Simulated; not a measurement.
**C$_{6}$H$_{17}$NZn: density, localisation and related maps**

```xyz
25

Zn   -0.2017   -0.3090    0.6616
C     0.2917    1.5180   -0.6432
C    -0.7400    1.6292   -1.7628
C    -1.6658   -0.4242    1.9627
C    -2.3730    0.9027    2.2250
H     0.9476    0.2320   -0.7088
N     1.3109   -1.0057   -0.4749
C     2.6193   -1.1049    0.1247
C     1.0694   -2.0181   -1.4746
H     1.2242    2.0203   -0.9296
H    -0.0472    2.0863    0.2366
H    -0.4173    1.0825   -2.6540
H    -1.7080    1.2065   -1.4700
H    -0.9318    2.6621   -2.0738
H    -2.3797   -1.1696    1.5967
H    -1.2651   -0.8345    2.8958
H    -3.1921    0.7962    2.9454
H    -2.8025    1.3243    1.3120
H    -1.6899    1.6554    2.6281
H     2.8015   -0.2375    0.7689
H     2.7380   -2.0072    0.7408
H     3.4101   -1.1225   -0.6389
H     0.1131   -1.8365   -1.9741
H     1.8539   -2.0147   -2.2449
H     1.0344   -3.0309   -1.0483
```

A transition-state structure; geometry: PBE0-D4/def2-TZVP.

All numbers below come from an electronic-structure code, RKS PBE0-D4/def2-TZVPP.

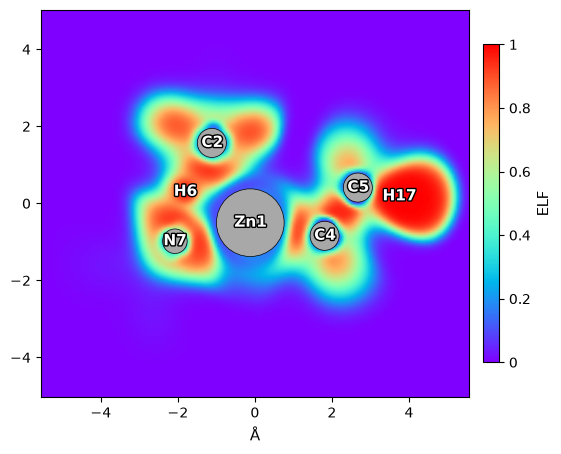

Figure 1. Electron localisation function on the plane of atoms C2, Zn1 and N7. Grey discs cover the atomic cores.

> Read the bonding off the picture.

The plane passes through Zn, C, H and N nuclei.
N7···H6 (1.31 Å): the ELF climbs to about 0.95 towards the hydrogen, whose own shell it is.
C–C (1.53 Å): the ELF peaks at about 0.95 between the atoms; localised, covalent bonding.
C–Zn (1.96 Å): the ELF peaks at about 0.90 in the valence shell of C, 0.7 Å from its nucleus, and is about 0.45 at the midpoint.
Zn–N (2.02 Å): the ELF peaks at about 0.90 in the valence shell of N, 0.6 Å from its nucleus, and is about 0.25 at the midpoint.
C–H (1.10 Å): the ELF climbs to about 1 towards the hydrogen: an ordinary covalent bond to hydrogen.

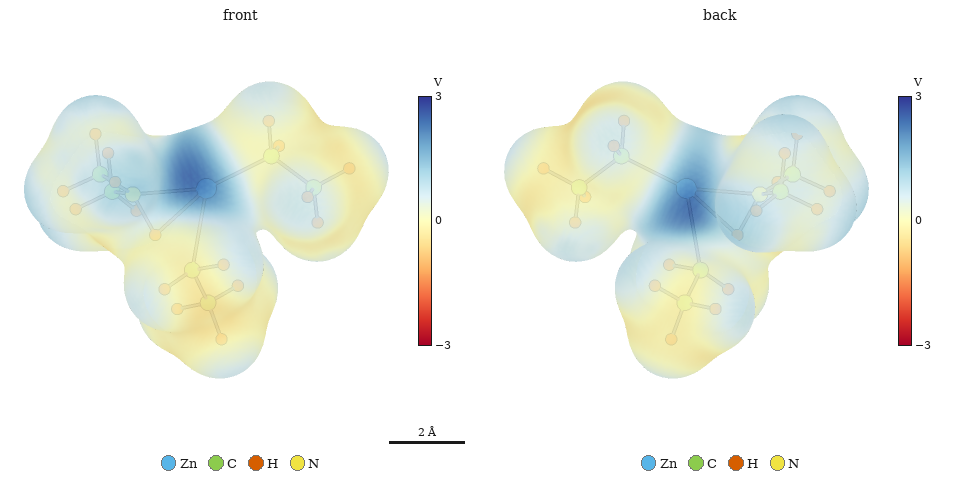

Figure 2. The electrostatic potential painted on the density surface at 0.004 e/bohr³, seen from the front and from behind; the colour scale runs from red (negative) to blue (positive).

> Where is the surface potential most negative and most positive?

The most negative region (about −0.4 V, or −9 kcal/mol for a unit charge) lies over C2, C3 and C4, the most positive (about +2.4 V, or +55 kcal/mol for a unit charge) over Zn1.

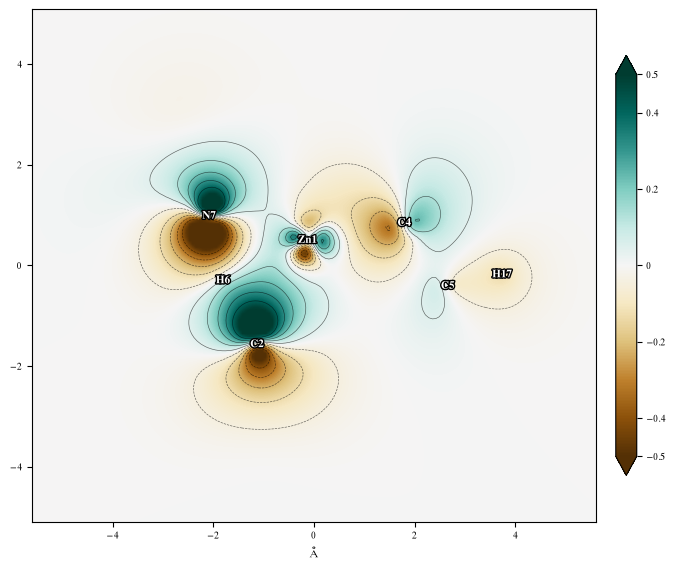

Figure 3. The HOMO on the plane of atoms Zn1, H6 and N7 (values in Å⁻³ᐟ²; the overall sign is arbitrary).

> Where does this orbital lie, and at what energy?

Its weight (Hirshfeld) is mainly on C2 (about 25 %), N7 (about 25 %), Zn1 (about 5 %) and C4 (about 5 %). Its energy is −5.55 eV.

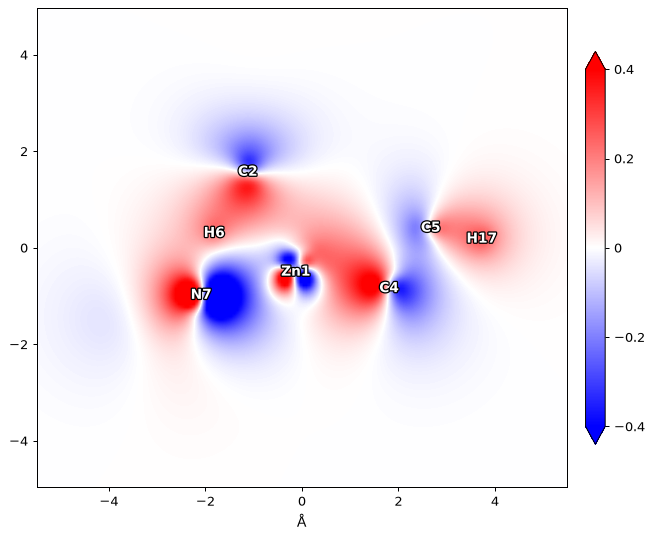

Figure 4. The HOMO−1 on the plane of atoms C2, Zn1 and N7 (values in Å⁻³ᐟ²; the overall sign is arbitrary).

> Describe this orbital and give its energy.

Its weight (Hirshfeld) is mainly on N7 (about 25 %), Zn1 (about 15 %), C4 (about 15 %) and C2 (about 10 %). Its energy is −6.87 eV.

Time and hardware: the PBE0-D4/def2-TZVPP run behind this (25 atoms in its input) took 2.4 s on one NVIDIA H100 GPU, with 11 threads of AMD EPYC 7R13. Command: `dft run in.yaml --threads 11 --pin off --events-out ev --progress --plain --max-ram 174080MiB --backend cuda --devices 0, --max-vram 75GiB`. The host was shared, and the program was a development build.
